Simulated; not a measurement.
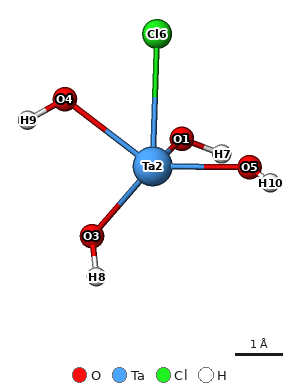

TaH4O4Cl (coarse preliminary run), before the relaxation. Style: ball-and-stick. Shown at a tilt.

The start comes from a force field.

Theory: RKS PBE-D4/def2-SVP.

The input:
```yaml
crystal:
  periodic: [false, false, false]
  atoms:
    - {symbol: O, position_ang: [-1.274500, -0.673100, -1.068500]}
    - {symbol: Ta, position_ang: [0.471200, 0.241500, 0.104300]}
    - {symbol: O, position_ang: [0.648300, -2.142100, 0.609100]}
    - {symbol: O, position_ang: [-0.808200, 0.434400, 2.105300]}
    - {symbol: O, position_ang: [1.014300, 1.390700, -1.654500]}
    - {symbol: Cl, position_ang: [-1.996800, 1.717000, 0.364600]}
    - {symbol: H, position_ang: [-1.168300, -0.803900, -2.031900]}
    - {symbol: H, position_ang: [1.694900, -2.235000, 0.558600]}
    - {symbol: H, position_ang: [-0.305600, 0.112700, 2.888600]}
    - {symbol: H, position_ang: [1.807800, 1.906700, -1.872700]}
basis:
  gaussian: {orbitals: def2-SVP}
hamiltonian: {xc: pbe, dispersion: d4}
relax: {f_tol: 0.03, max_steps: 200}
```

Run as
```bash
dft run in.yaml --threads 4 --pin off --events-out ev --progress --plain --max-ram 11315MiB
```

> Predict the outcome.

After 37 accepted moves (44 points after the start) the energy has fallen by 917.4 kJ/mol. Largest force component: 9.1 eV/Å at the start, 0.0091 eV/Å at the end. The line search rejected the trial steps at points 12, 20, 24, 25, 31, 37, 41 of the run, counted from 0. The largest move after the best rigid fit is that of H9, 1.10 Å. By element the largest moves are H 1.10 Å, O 1.01 Å, Cl 0.89 Å, Ta 0.54 Å. Among the contacts that change: Ta2–O3 2.443 → 1.879 Å, Ta2–O4 2.383 → 1.920 Å, Ta2–Cl6 2.887 → 2.461 Å, O1–Ta2 2.293 → 1.920 Å. Bond angles that change, for instance: Ta2–O3–H8 98.5° → 175.8°, O3–Ta2–Cl6 122.8° → 179.0°, O3–Ta2–O5 131.8° → 94.2°. Cost: 90 s on 4 threads of Arm Neoverse V2, on a shared host.

The structure at the end:

```xyz
10

O    -1.2105   -1.0413   -1.0567
Ta    0.0818   -0.1172    0.0219
O     1.2213   -1.5976    0.2214
O    -0.2604    0.0971    1.8987
O     1.4174    0.9751   -0.8259
Cl   -1.3802    1.8410   -0.2664
H    -2.0011   -0.5787   -1.3914
H     1.8544   -2.3262    0.2837
H    -0.8374    0.8133    2.2230
H     1.1979    1.8835   -1.1054
```

After the run, drawn alike:

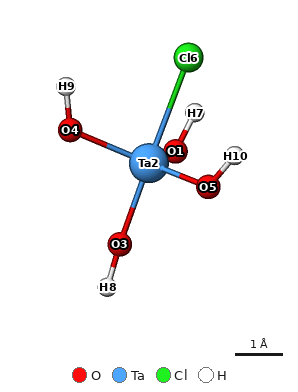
